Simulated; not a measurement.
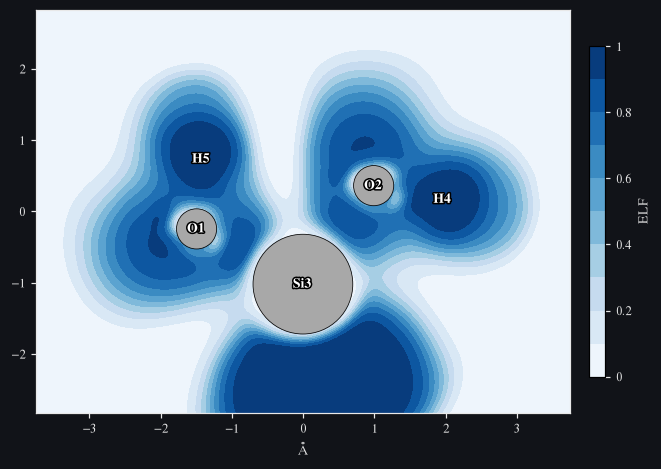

Figure. H$_{2}$O$_{2}$Si. Electron localisation function on the molecular plane. Grey discs cover the atomic cores.

Geometry: PBE-D3(BJ)/def2-SVP.

Theory: isolated molecule in a Gaussian basis; Kohn-Sham density functional theory, functional PBE0.

```xyz
5

O    -0.9456   -0.7203   -0.8999
O    -0.2075    0.7417    1.0638
Si   -1.0963   -0.6794    0.7736
H    -0.1459    0.9908    2.0046
H    -0.4261    0.0211   -1.2748
```

### What does the map show?

The plane passes through O, Si and H nuclei. Si–O (1.68 Å): the ELF peaks at about 0.90 between the atoms, as expected for a polar covalent bond. O–H (0.98 Å): the ELF climbs to about 1 towards the hydrogen, as it does in any bond to H; a covalent bond by its length. The ELF also peaks beside Si3, O1 and O2, away from the bonds: lone-pair regions.

Time and hardware: the run behind this (5 atoms in its input) took 9.3 s of wall time on one thread of AMD EPYC (Zen 3). The host was shared, and the program was a development build.
